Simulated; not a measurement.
**TlGe3: which structure is lowest**

Which of 2 starting structures gives the lowest energy for TlGe3? Each is relaxed alike.

Computed with an electronic-structure code (DFT PBE, scalar-relativistic, plane waves, PAW, unless a step's input says otherwise).

### 1 The system as given

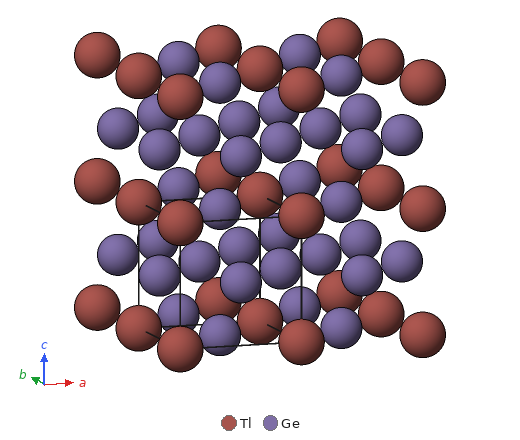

Start, viewed slightly off an axis; thallium brown, germanium purple. 2×2×2 cells are drawn. Atoms on the faces are drawn again on the opposite ones.

As a file:

```cif
data_structure
_symmetry_space_group_name_H-M 'P 1'
_symmetry_Int_Tables_number 1
_cell_length_a 4.3169
_cell_length_b 4.3169
_cell_length_c 4.3169
_cell_angle_alpha 90.000
_cell_angle_beta 90.000
_cell_angle_gamma 90.000
_cell_volume 80.45
loop_
_atom_site_label
_atom_site_type_symbol
_atom_site_fract_x
_atom_site_fract_y
_atom_site_fract_z
_atom_site_occupancy
Tl1 Tl 0.00000 0.00000 0.00000 1
Ge1 Ge 0.00000 0.50000 0.50000 1
Ge2 Ge 0.50000 0.00000 0.50000 1
Ge3 Ge 0.50000 0.50000 0.00000 1
```

This is candidate A: Cu3Au (L1_2) type (Pm-3m, No. 221).

### 2 Quick check of gap, pressure and forces (candidate A)

input.yaml reads:

```yaml
crystal:
  lattice:
    - [4.3169224041, 0.0, 0.0]
    - [0.0, 4.3169224041, 0.0]
    - [0.0, 0.0, 4.3169224041]
  atoms:
    - { symbol: Tl, position: [0.0, 0.0, 0.0] }
    - { symbol: Ge, position: [0.0, 0.5, 0.5] }
    - { symbol: Ge, position: [0.5, 0.0, 0.5] }
    - { symbol: Ge, position: [0.5, 0.5, 0.0] }
basis:
  ecutwfc: 420
kpoints:
  mp_grid: { grid: [4, 4, 4] }
hamiltonian:
  xc: pbe
scf:
  occupations: { method: gaussian, width: 0.1 }
  lower_state_search: "off"
output:
  forces: true
  stress: true
  eigenvalues: true
```

The run is started by

```bash
$ dft run input.yaml --threads 1 --pin off --max-ram 2560MiB --backend cpu --events-out ev --progress --plain --runs-dir out
```

What it wrote, shortened:

```text
[...]
SCF converged after 7 iterations
Free energy (F): -24327.513037 eV
[...]
E sigma→0 (E₀):  -24327.507092 eV
Entropy (-TS):   -0.011889 eV (-2.972 meV/atom)
Fermi energy:    11.659979 eV
[...]
--- Forces (eV/Å), atoms counted from 1 ---
  atom   1  Tl    -0.00000000    -0.00000000     0.00000000
  atom   2  Ge     0.00000000     0.00000000    -0.00000000
  atom   3  Ge     0.00000000    -0.00000000    -0.00000000
  atom   4  Ge     0.00000000     0.00000000     0.00000000
[...]
--- Stress (GPa, compression-positive) ---
        6.951701       0.000000       0.000000
        0.000000       6.951701      -0.000000
        0.000000      -0.000000       6.951701
  P = ⅓ Tr σ = 6.9517 GPa (69.517 kbar)
--- Band table (eV; the first three rows and the last of 10) ---
[...]
```

Run time: 2 s. Hardware: 1 thread of Arm Neoverse V1, shared host; peak memory 0.32 GiB.

Read-out: pressure 7.0 GPa, largest force 0.00 eV/Å, gap on this mesh none (metal). Stress or forces are large, so a loose relaxation on a coarse mesh comes first.

### 3 Coarse relaxation (candidate A)

input.yaml, as its differences from that of step 2:

```diff
@@ -23 +23,6 @@
   eigenvalues: true
+relax:
+  adjacent_minimum: "off"
+  f_tol: 0.04
+  max_steps: 70
+  cell: { stress_tol: 0.4 }
```

The run is started by

```bash
$ dft run input.yaml --threads 1 --pin off --max-ram 2560MiB --backend cpu --events-out ev --progress --plain --runs-dir out
```

What it wrote:

```text
Warning: RAYON_NUM_THREADS=1 ignored (pool sized by the plan → 1); use --threads N
Engine: dft, aarch64-unknown-linux-gnu
Pseudopotentials: kind: paw
Pseudopotential: Tl, paw, valence charge 13, recommended cutoff 420 eV (normal), Tl.paw
Pseudopotential: Ge, paw, valence charge 14, recommended cutoff 420 eV (normal), Ge.paw
Functional definition: PBE
  parameter kappa = 0.804
  parameter beta = 0.06672455060314922
  exchange = pbe_x(kappa = kappa, mu = beta*pi^2/3)
  correlation = pbe_c(beta = beta)
Crystal: 4 atoms, lattice volume = 80.449 Å³
Basis set: ecut = 420 eV, 1575 PW (Γ), exchange–correlation on 60×60×60 points (8 copies of the dense FFT grid, shifted against one another)
Bands: 33, of which v1, the nominal top of the filled ones, is band 28 counted from 1 (27 counted from 0)
Symmetry: 48 space group operations
Space group: Pm-3m (ITA 221), of the structure as read, at distance tolerance 4.3e-5 Å
k-points: 10 of 64
Non-local potential: Tl, projectors of the file, l = 0: 2, l = 1: 2, l = 2: 2, l = 3: 1
Non-local potential: Ge, projectors of the file, l = 0: 2, l = 1: 2, l = 2: 3, l = 3: 1
PAW form: soft (Blöchl's): semilocal exchange-correlation on the pseudo side does not see the compensation charge
PAW one-centre angular grid: Tl, 590 points (default); XC on 64 Gauss nodes
PAW one-centre angular grid: Ge, 590 points (default); XC on 64 Gauss nodes
Initial density: superposition of atomic densities (neutral atoms: chi_scale 0, normalization atom), corrected by the library's trained network
Initial wavefunctions: pseudopotential atomic-orbital guess
Functional: x = pbe(κ = 0.804, μ = 0.2195149727645171), c = pbe(β = 0.06672455060314922)
SCF iter   1: F=—  HF=-24327.514523 eV  |F-HF|=—  |Δ(HF+E_count)|=         —  Δρ=1.73e-3  dr2=2.47e-3  ethr=1.77e-3  ⟨swp⟩=6.2  Hψ=1287  notcnv=0
preconditioner: auto → Kerker (q_TF=auto, 2.561 Å⁻¹)  [metal: Δε(μ)=0.067 eV  Ē_g=19.790 eV  σ=0.100 eV  W_gap=0.33  n_scr=26 (ndim 8)  ℏωp=30.7 eV  f_vac=0.000  D(μ)=2.40/eV (n_scr^D=18)]
SCF iter   2: F=—  HF=-24327.513104 eV  |F-HF|=—  |Δ(HF+E_count)|=   1.42e-3  Δρ=1.20e-3  dr2=1.22e-3  ethr=4.49e-6  ⟨swp⟩=2.6  Hψ=702  notcnv=0
SCF iter   3: F=—  HF=-24327.513055 eV  |F-HF|=—  |Δ(HF+E_count)|=   4.91e-5  Δρ=4.36e-4  dr2=2.36e-4  ethr=2.21e-6  ⟨swp⟩=2.0  Hψ=580  notcnv=0
SCF iter   4: F=—  HF=-24327.512915 eV  |F-HF|=—  |Δ(HF+E_count)|=   1.40e-4  Δρ=1.63e-4  dr2=3.44e-5  ethr=4.29e-7  ⟨swp⟩=2.1  Hψ=592  notcnv=0
SCF iter   5: F=—  HF=-24327.513037 eV  |F-HF|=—  |Δ(HF+E_count)|=   1.22e-4  Δρ=5.14e-5  dr2=3.99e-6  ethr=6.25e-8  ⟨swp⟩=3.0  Hψ=595  notcnv=0
SCF iter   6: F=—  HF=-24327.513037 eV  |F-HF|=—  |Δ(HF+E_count)|=   7.05e-7  Δρ=1.41e-5  dr2=1.28e-7  ethr=7.26e-9  ⟨swp⟩=3.0  Hψ=568  notcnv=0
SCF iter   7: F=-24327.513037 eV  HF=-24327.513037 eV  |F-HF|=2.51e-9  |Δ(HF+E_count)|=   4.52e-8  Δρ=2.40e-6  dr2=4.03e-9  ethr=1.82e-10  ⟨swp⟩=6.3  Hψ=1089  notcnv=0
SCF 1 converged in 7 iterations: F = -24327.513037 eV  dr2 = 4.03e-9
relax step   1: F+E_penalty+E_count = -24327.51303674 eV  Δ(F+E_penalty+E_count) = +0.000e0 eV  max|allowed force component| = 2.334e-29 eV/Å  Δτ_max = 0.0000 Å  P = +6.952 GPa  Ω = 80.449 Å³  (7 SCF iters, dr2 threshold 1.00e-7 eV, accepted)
Crystal: 4 atoms, lattice volume = 92.798 Å³
Basis set: ecut = 420 eV, 1839 PW (Γ), exchange–correlation on 60×60×60 points (8 copies of the dense FFT grid, shifted against one another)
Initial density: handed on by an earlier stage of this run
Initial wavefunctions: those handed on with the density
iter 1 solved again at ethr=1.47e-5 eV; its pass at ethr=3.10e-3 eV (dr2=8.06e-3 eV) is discarded
SCF iter   1: F=—  HF=-24327.665616 eV  |F-HF|=—  |Δ(HF+E_count)|=         —  Δρ=2.78e-3  dr2=8.67e-3  ethr=1.47e-5  ⟨swp⟩=2.0  Hψ=1764  notcnv=0
preconditioner: auto → Kerker (q_TF=auto, 2.501 Å⁻¹)  [metal: Δε(μ)=0.035 eV  Ē_g=19.372 eV  σ=0.100 eV  W_gap=0.19  n_scr=26 (ndim 8)  ℏωp=28.6 eV  f_vac=0.000  D(μ)=5.29/eV (n_scr^D=56)]
SCF iter   2: F=—  HF=-24327.664063 eV  |F-HF|=—  |Δ(HF+E_count)|=   1.55e-3  Δρ=1.79e-3  dr2=3.32e-3  ethr=1.47e-5  ⟨swp⟩=2.2  Hψ=419  notcnv=0
SCF iter   3: F=—  HF=-24327.663412 eV  |F-HF|=—  |Δ(HF+E_count)|=   6.51e-4  Δρ=4.08e-4  dr2=1.84e-4  ethr=6.03e-6  ⟨swp⟩=2.0  Hψ=454  notcnv=0
SCF iter   4: F=—  HF=-24327.663420 eV  |F-HF|=—  |Δ(HF+E_count)|=   7.93e-6  Δρ=1.72e-4  dr2=2.93e-5  ethr=3.34e-7  ⟨swp⟩=2.0  Hψ=600  notcnv=0
SCF iter   5: F=—  HF=-24327.663413 eV  |F-HF|=—  |Δ(HF+E_count)|=   6.72e-6  Δρ=7.78e-5  dr2=7.34e-6  ethr=5.33e-8  ⟨swp⟩=2.0  Hψ=589  notcnv=0
SCF iter   6: F=—  HF=-24327.663414 eV  |F-HF|=—  |Δ(HF+E_count)|=   1.16e-6  Δρ=1.76e-5  dr2=4.43e-7  ethr=1.33e-8  ⟨swp⟩=2.9  Hψ=589  notcnv=0
SCF iter   7: F=-24327.663414 eV  HF=-24327.663414 eV  |F-HF|=1.92e-8  |Δ(HF+E_count)|=   9.23e-9  Δρ=4.21e-6  dr2=1.61e-8  ethr=7.27e-10  ⟨swp⟩=5.0  Hψ=1191  notcnv=0
SCF 2 converged in 7 iterations: F = -24327.663414 eV  dr2 = 1.61e-8
relax step   2: F+E_penalty+E_count = -24327.66341399 eV  Δ(F+E_penalty+E_count) = -1.504e-1 eV  max|allowed force component| = 4.980e-30 eV/Å  Δτ_max = 0.0000 Å  P = -1.979 GPa  Ω = 92.798 Å³  energy of the carried Pulay correction = -2.982e-3 eV  (7 SCF iters, dr2 threshold 4.00e-7 eV, accepted)
Crystal: 4 atoms, lattice volume = 89.746 Å³
Basis set: ecut = 420 eV, 1743 PW (Γ), exchange–correlation on 60×60×60 points (8 copies of the dense FFT grid, shifted against one another)
iter 1 solved again at ethr=8.66e-7 eV; its pass at ethr=3.10e-3 eV (dr2=4.76e-4 eV) is discarded
SCF iter   1: F=—  HF=-24327.686515 eV  |F-HF|=—  |Δ(HF+E_count)|=         —  Δρ=6.22e-4  dr2=5.11e-4  ethr=8.66e-7  ⟨swp⟩=2.0  Hψ=1675  notcnv=0
preconditioner: auto → Kerker (q_TF=auto, 2.514 Å⁻¹)  [metal: Δε(μ)=0.056 eV  Ē_g=19.417 eV  σ=0.100 eV  W_gap=0.29  n_scr=26 (ndim 8)  ℏωp=29.1 eV  f_vac=0.000  D(μ)=4.69/eV (n_scr^D=32)]
SCF iter   2: F=—  HF=-24327.686430 eV  |F-HF|=—  |Δ(HF+E_count)|=   8.54e-5  Δρ=4.02e-4  dr2=2.33e-4  ethr=8.66e-7  ⟨swp⟩=1.0  Hψ=330  notcnv=0
SCF iter   3: F=—  HF=-24327.686462 eV  |F-HF|=—  |Δ(HF+E_count)|=   3.24e-5  Δρ=8.65e-5  dr2=1.41e-5  ethr=4.23e-7  ⟨swp⟩=2.7  Hψ=560  notcnv=0
SCF iter   4: F=—  HF=-24327.686457 eV  |F-HF|=—  |Δ(HF+E_count)|=   4.84e-6  Δρ=4.62e-5  dr2=3.05e-6  ethr=2.55e-8  ⟨swp⟩=2.0  Hψ=606  notcnv=0
SCF iter   5: F=—  HF=-24327.686457 eV  |F-HF|=—  |Δ(HF+E_count)|=   4.42e-7  Δρ=2.06e-5  dr2=5.92e-7  ethr=5.55e-9  ⟨swp⟩=2.0  Hψ=585  notcnv=0
SCF iter   6: F=-24327.686457 eV  HF=-24327.686457 eV  |F-HF|=7.49e-9  |Δ(HF+E_count)|=   8.50e-9  Δρ=3.94e-6  dr2=1.19e-8  ethr=7.27e-10  ⟨swp⟩=4.8  Hψ=1131  notcnv=0
SCF 3 converged in 6 iterations: F = -24327.686457 eV  dr2 = 1.19e-8
relax step   3: F+E_penalty+E_count = -24327.68645689 eV  Δ(F+E_penalty+E_count) = -2.304e-2 eV  max|allowed force component| = 1.288e-29 eV/Å  Δτ_max = 0.0000 Å  P = -0.317 GPa  Ω = 89.746 Å³  energy of the carried Pulay correction = -2.285e-3 eV  (6 SCF iters, dr2 threshold 4.00e-7 eV, accepted)
Initial wavefunctions: pseudopotential atomic-orbital guess (no wavefunctions were taken with the density)
iter 1 solved again at ethr=2.50e-7 eV; its pass at ethr=3.10e-3 eV (dr2=1.37e-4 eV) is discarded
SCF iter   1: F=—  HF=-24327.665207 eV  |F-HF|=—  |Δ(HF+E_count)|=         —  Δρ=2.14e-3  dr2=9.30e-5  ethr=2.50e-7  ⟨swp⟩=2.6  Hψ=1997  notcnv=0
preconditioner: auto → Kerker (q_TF=auto, 2.514 Å⁻¹)  [metal: Δε(μ)=0.052 eV  Ē_g=19.428 eV  σ=0.100 eV  W_gap=0.28  n_scr=26 (ndim 8)  ℏωp=29.1 eV  f_vac=0.000  D(μ)=4.76/eV (n_scr^D=32)]
SCF iter   2: F=—  HF=-24327.683116 eV  |F-HF|=—  |Δ(HF+E_count)|=   1.79e-2  Δρ=1.08e-3  dr2=2.32e-5  ethr=1.69e-7  ⟨swp⟩=2.0  Hψ=416  notcnv=0
SCF iter   3: F=—  HF=-24327.688940 eV  |F-HF|=—  |Δ(HF+E_count)|=   5.82e-3  Δρ=2.49e-5  dr2=9.29e-8  ethr=4.22e-8  ⟨swp⟩=2.0  Hψ=411  notcnv=0
SCF iter   4: F=—  HF=-24327.688948 eV  |F-HF|=—  |Δ(HF+E_count)|=   8.39e-6  Δρ=6.04e-6  dr2=2.61e-8  ethr=1.69e-10  ⟨swp⟩=2.0  Hψ=606  notcnv=0
SCF iter   5: F=—  HF=-24327.688948 eV  |F-HF|=—  |Δ(HF+E_count)|=   1.95e-8  Δρ=2.30e-6  dr2=5.69e-9  ethr=4.74e-11  ⟨swp⟩=2.0  Hψ=599  notcnv=0
SCF iter   6: F=-24327.688948 eV  HF=-24327.688948 eV  |F-HF|=1.13e-10  |Δ(HF+E_count)|=   2.75e-9  Δρ=9.65e-7  dr2=1.17e-9  ethr=4.65e-12  ⟨swp⟩=4.0  Hψ=976  notcnv=0
SCF 4 converged in 6 iterations: F = -24327.688948 eV  dr2 = 1.17e-9
relax step   4: F+E_penalty+E_count = -24327.68894833 eV  Δ(F+E_penalty+E_count) = -2.491e-3 eV  max|allowed force component| = 1.519e-29 eV/Å  Δτ_max = 0.0000 Å  P = -0.297 GPa  Ω = 89.746 Å³  stress off target by 2.97e-1 GPa  SCF on the basis re-selected at this cell (its energy is not comparable with the rows above)  (6 SCF iters)
basis re-selected at this cell: Δ(F+E_penalty+E_count) = -2.491e-3 eV, ΔP = +0.020 GPa vs the last step (what re-selecting the basis moved, of the pressure what is left beyond the Pulay correction that the steps carried, after the strain that the cell walked since its last selection, with what the two solves' SCF thresholds leave and, on support functions, any second-order correction that the steps lacked; it is no measure of the basis error at this ecutwfc). This SCF's stress stands 2.97e-1 GPa from its target on what of the cell is left free (relax.cell.stress_tol is 4.00e-1 GPa) and its largest allowed force component is 1.52e-29 eV/Å (relax.f_tol is 4.00e-2 eV/Å): within both
SCF converged after 6 iterations
Free energy (F): -24327.688948 eV
Harris-Foulkes:  -24327.688948 eV  (|F-HF|=1.13e-10)
Internal energy: -24327.665197 eV  (E = F + TS)
E sigma→0 (E₀):  -24327.677073 eV
Entropy (-TS):   -0.023751 eV (-5.938 meV/atom)
Fermi energy:    9.852161 eV
--- Per-component energies (eV) ---
  E_band       = -374.134036
  E_kinetic    = 662.000375
  E_local      = -7532.910718  (includes V_loc(G=0)·N_el)
  E_nonlocal   = 1559.185816
  E_hartree    = 3229.278447
  E_xc         = -455.741428
  E_vxc        = -333.312076  (∫ρ·V_xc dr)
  E_paw        = -16210.941469  (= ΣΔE_a)
  E_vpaw       = -1187.657208  (= ΣTr[D̂ρ^β])
  E_aug_tail   = 0.001079  (compensation charges beyond the density's cutoff)
  E_ewald      = -5578.537299
  E_smearing   = -0.023751  (= −TS)
  E_closure    = -0.000000  (closes the sum)
  Σ components = -24327.688948   (vs F -24327.688948, Δ=0.00e0)
--- Forces (eV/Å), atoms counted from 1 ---
  atom   1  Tl    -0.00000000     0.00000000    -0.00000000
  atom   2  Ge    -0.00000000     0.00000000     0.00000000
  atom   3  Ge     0.00000000     0.00000000     0.00000000
  atom   4  Ge     0.00000000     0.00000000    -0.00000000
  max |Σ_I F_I| component: 5.81e-29 eV/Å
--- Stress (GPa, compression-positive) ---
       -0.297010       0.000000      -0.000000
        0.000000      -0.297010      -0.000000
       -0.000000      -0.000000      -0.297010
  P = ⅓ Tr σ = -0.2970 GPa (-2.970 kbar)
--- Band table (eV; the first three rows and the last of 10) ---
  k-point 0: bands = ["-14.6859", "-14.6859", "-14.6859", "-14.6763", "-14.6621", "-14.6621", "-14.6446", "-14.6446", "-14.6446", "-14.6259", "-14.6259", "-14.6153", "-14.6022", "-14.6022", "-14.6022", "-1.7733", "-1.3182", "-1.3182", "-1.1946", "-1.1946", "-1.1946", "4.3725", "4.3725", "6.3135", "6.7149", "6.7149", "6.7149", "12.1109", "12.1109", "12.1109", "13.6335", "13.6335", "13.6335"]
  k-point 1: bands = ["-14.6842", "-14.6746", "-14.6746", "-14.6695", "-14.6612", "-14.6559", "-14.6463", "-14.6445", "-14.6445", "-14.6317", "-14.6258", "-14.6208", "-14.6142", "-14.6142", "-14.6022", "-1.3705", "-1.2981", "-1.2260", "-1.2260", "-1.2206", "-1.1934", "2.4329", "4.4093", "5.8969", "7.2601", "7.2601", "9.8953", "10.9860", "10.9860", "11.1725", "11.8303", "13.4417", "13.4417"]
  k-point 2: bands = ["-14.6823", "-14.6618", "-14.6574", "-14.6541", "-14.6541", "-14.6481", "-14.6463", "-14.6430", "-14.6430", "-14.6414", "-14.6368", "-14.6368", "-14.6298", "-14.6255", "-14.6022", "-1.2867", "-1.2778", "-1.2567", "-1.2567", "-1.1922", "-0.0920", "0.4110", "4.4491", "6.1370", "8.6197", "8.6197", "8.9872", "8.9872", "10.4817", "10.5179", "13.7297", "14.2202", "14.2202"]
  k-point 9: bands = ["-14.6703", "-14.6658", "-14.6658", "-14.6658", "-14.6639", "-14.6639", "-14.6639", "-14.6383", "-14.6383", "-14.6308", "-14.6308", "-14.6308", "-14.6108", "-14.6108", "-14.6108", "-1.4122", "-1.4122", "-1.4122", "-1.1355", "-1.1355", "2.7161", "2.7161", "2.7161", "4.4112", "5.3926", "5.7044", "5.7044", "5.7044", "15.5447", "15.5447", "15.5447", "15.7350", "15.7350"]
--- Relaxed structure (3 steps of the walk, 3 accepted, 1 SCFs on fresh bases) ---
  F+E_penalty+E_count = -24327.68894833 eV   max|allowed force component| = 1.519e-29 eV/Å   (the final SCF, on the basis selected at the relaxed cell)
  cell:  # Å, volume = 89.7459 Å³
    - [4.477183449605165, -7.0617431294198645e-34, -6.419766481290786e-34]
    - [-5.777789833161708e-34, 4.477183449605164, 6.419766481290786e-35]
    - [-1.2839532962581573e-33, 6.419766481290786e-35, 4.477183449605164]
  atoms:
    - { symbol: Tl, position: [8.922698923462545e-35, -2.7883434135862785e-36, -7.435582436223736e-36] }
    - { symbol: Ge, position: [-1.189693189795749e-34, 0.5, 0.5] }
    - { symbol: Ge, position: [0.49999999999999994, 1.2082821458860358e-35, 0.5] }
    - { symbol: Ge, position: [0.49999999999999994, 0.5, -1.1153373654332452e-35] }
```

Wall time 8.4 s (1 thread of Arm Neoverse V1, shared host); peak memory 0.34 GiB.

Relaxation path:

| step | energy from step 1 (eV/cell) | largest force component (eV/Å) | pressure (GPa) | volume (Å³) |
| --- | --- | --- | --- | --- |
| 1 | 0.0000 | 0.0000 | 6.95 | 80.45 |
| 2 | -0.1504 | 0.0000 | -1.98 | 92.80 |
| 3 | -0.1734 | 0.0000 | -0.32 | 89.75 |
| 4 | -0.1759 | 0.0000 | -0.30 | 89.75 |

Step 1 is the start. Step 4 repeats the geometry before it on a plane-wave basis chosen anew for that cell, so its energy need not be comparable with the rows above.

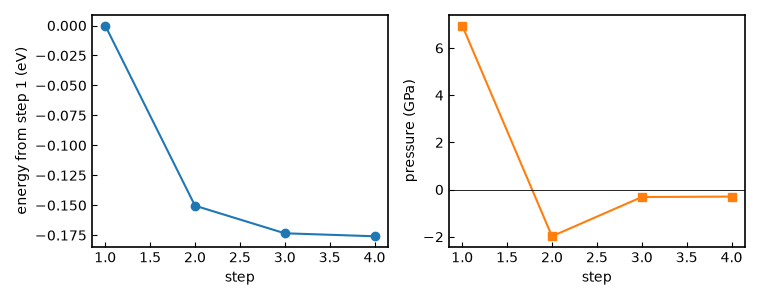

Energy and pressure along the relaxation.

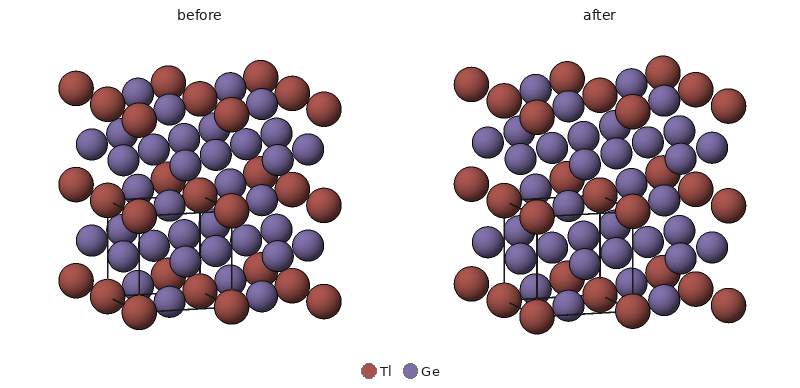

Before and after, at one scale.

|  | before | after | change |
| --- | --- | --- | --- |
| a (Å) | 4.317 | 4.477 | +3.7 % |
| b (Å) | 4.317 | 4.477 | +3.7 % |
| c (Å) | 4.317 | 4.477 | +3.7 % |
| volume (Å³/atom) | 20.11 | 22.44 | +11.6 % |
| shortest distance (Å) | 3.053 | 3.166 | +3.7 % |
| space group (0.01 Å) | Pm-3m | Pm-3m | same |

The run keeps the 48 symmetry operations of the start, so it could not have lowered the symmetry.

### 4 Full relaxation (candidate A)

input.yaml reads:

```yaml
crystal:
  lattice:
    - [4.4771834496, 0.0, 0.0]
    - [0.0, 4.4771834496, 0.0]
    - [0.0, 0.0, 4.4771834496]
  atoms:
    - { symbol: Tl, position: [0.0, 0.0, 0.0] }
    - { symbol: Ge, position: [0.0, 0.5, 0.5] }
    - { symbol: Ge, position: [0.5, 0.0, 0.5] }
    - { symbol: Ge, position: [0.5, 0.5, 0.0] }
basis:
  ecutwfc: 420
kpoints:
  mp_grid: { grid: [10, 10, 10] }
hamiltonian:
  xc: pbe
scf:
  occupations: { method: gaussian, width: 0.1 }
output:
  forces: true
  stress: true
  eigenvalues: true
relax:
  adjacent_minimum: "off"
  f_tol: 0.01
  max_steps: 80
  cell: { stress_tol: 0.05 }
```

The run is started by

```bash
$ dft run input.yaml --threads 1 --pin off --max-ram 2560MiB --backend cpu --events-out ev --progress --plain --runs-dir out
```

What it wrote, shortened:

```text
Warning: RAYON_NUM_THREADS=1 ignored (pool sized by the plan → 1); use --threads N
[...]
[... 4 set-up lines as earlier in the session ...]
[...]
Crystal: 4 atoms, lattice volume = 89.746 Å³
[...]
  cell:  # Å, volume = 89.2702 Å³
    - [4.469258911360139, 2.728400754548584e-34, 4.81482486096809e-35]
    - [2.728400754548584e-34, 4.469258911360139, -1.6049416203226965e-35]
    - [-1.6049416203226965e-35, -1.6049416203226965e-35, 4.469258911360139]
  atoms:
    - { symbol: Tl, position: [-1.0754137986906855e-34, 1.2546494318051312e-35, -3.5847126622956016e-36] }
    - { symbol: Ge, position: [5.7355402596772e-35, 0.5, 0.5] }
    - { symbol: Ge, position: [0.5, -1.6131206980372186e-35, 0.5] }
    - { symbol: Ge, position: [0.5, 0.5, -3.5847126623151636e-36] }
```

Run time: 36 s. Hardware: 1 thread of Arm Neoverse V1, shared host; peak memory 0.42 GiB.

Relaxation path:

| step | E - E(step 1) (eV/cell) | largest force component (eV/Å) | pressure (GPa) | volume (Å³) |
| --- | --- | --- | --- | --- |
| 1 | 0.0000 | 0.0000 | -0.29 | 89.75 |
| 2 | -0.0005 | 0.0000 | 0.09 | 89.13 |
| 3 | -0.0005 | 0.0000 | 0.00 | 89.27 |
| 4 | -0.0004 | 0.0000 | 0.00 | 89.27 |

Step 1 is the start. Step 4 repeats the geometry before it on a plane-wave basis chosen anew for that cell, so its energy need not be comparable with the rows above.

|  | before | after | change |
| --- | --- | --- | --- |
| a (Å) | 4.477 | 4.469 | -0.2 % |
| b (Å) | 4.477 | 4.469 | -0.2 % |
| c (Å) | 4.477 | 4.469 | -0.2 % |
| volume (Å³/atom) | 22.44 | 22.32 | -0.5 % |
| shortest distance (Å) | 3.166 | 3.160 | -0.2 % |
| space group (0.01 Å) | Pm-3m | Pm-3m | same |

Forces and stress were held to the start's 48 operations: a distortion of lower symmetry was not tested.

### 5 Candidate B: A15 type (Pm-3n, No. 223)

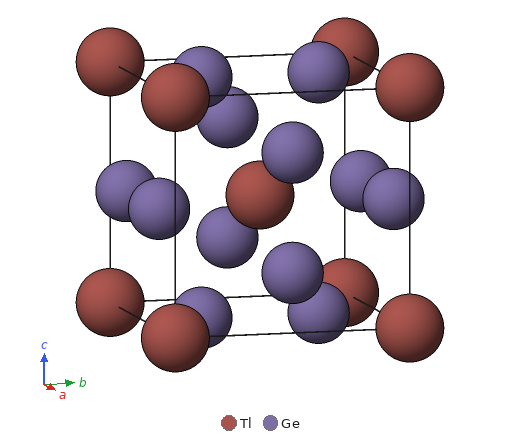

The start of candidate B, seen slightly off an axis (thallium brown, germanium purple); 1×1×1 cells, with atoms on the faces drawn twice.

```cif
data_structure
_symmetry_space_group_name_H-M 'Pm-3n'
_symmetry_Int_Tables_number 223
_cell_length_a 5.5463
_cell_length_b 5.5463
_cell_length_c 5.5463
_cell_angle_alpha 90.000
_cell_angle_beta 90.000
_cell_angle_gamma 90.000
_cell_volume 170.62
loop_
_atom_site_label
_atom_site_type_symbol
_atom_site_symmetry_multiplicity
_atom_site_Wyckoff_symbol
_atom_site_fract_x
_atom_site_fract_y
_atom_site_fract_z
_atom_site_occupancy
Tl1 Tl 2 a 0.00000 0.00000 0.00000 1
Ge1 Ge 6 c 0.00000 0.50000 0.25000 1
```

(Part 1 of 3 ends here.)
